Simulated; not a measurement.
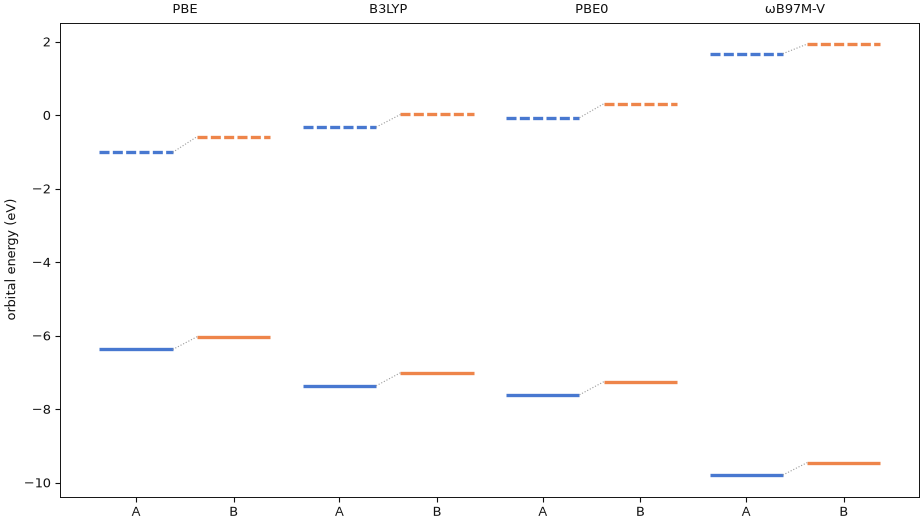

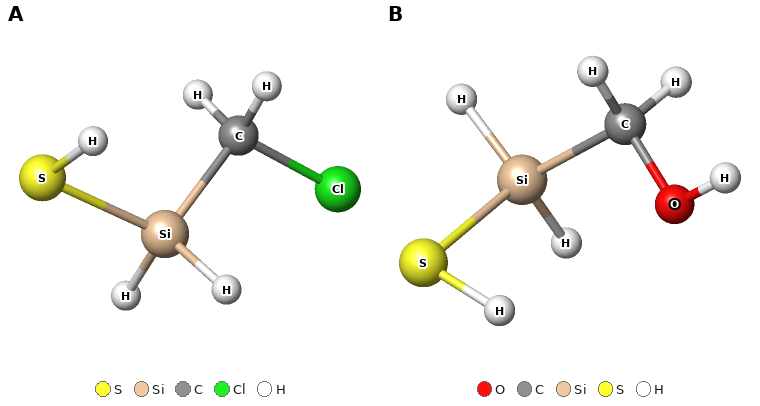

One change: A, CH₅ClSSi (SMILES S[SiH2]CCl), becomes B, CH₆OSSi (SMILES OC[SiH2]S). Cl on C is replaced by OH. HOMO (solid) and LUMO (dashed) computed in def2-TZVPP at PBE0-D4/def2-TZVP geometries, both minima by their frequencies, gas phase. Empty levels above zero depend strongly on the basis.

**What does the change do to HOMO and LUMO?**

PBE: the HOMO rises by 0.35 eV, the LUMO rises by 0.43 eV, and the separation goes from 5.36 to 5.45 eV. B3LYP: the HOMO rises by 0.36 eV, the LUMO rises by 0.35 eV, and the separation goes from 7.04 to 7.03 eV. PBE0: the HOMO rises by 0.36 eV, the LUMO rises by 0.38 eV, and the separation goes from 7.54 to 7.56 eV. ωB97M-V: the HOMO rises by 0.34 eV, the LUMO rises by 0.26 eV, and the separation goes from 11.47 to 11.39 eV.

**Do the functionals agree on the effect?**

They agree on the direction for both levels; the HOMO shift lies between 0.34 and 0.36 eV and the LUMO shift between 0.26 and 0.43 eV, while the separations themselves differ by up to 6.1 eV between functionals.

Caveats: one conformer of each flexible molecule.
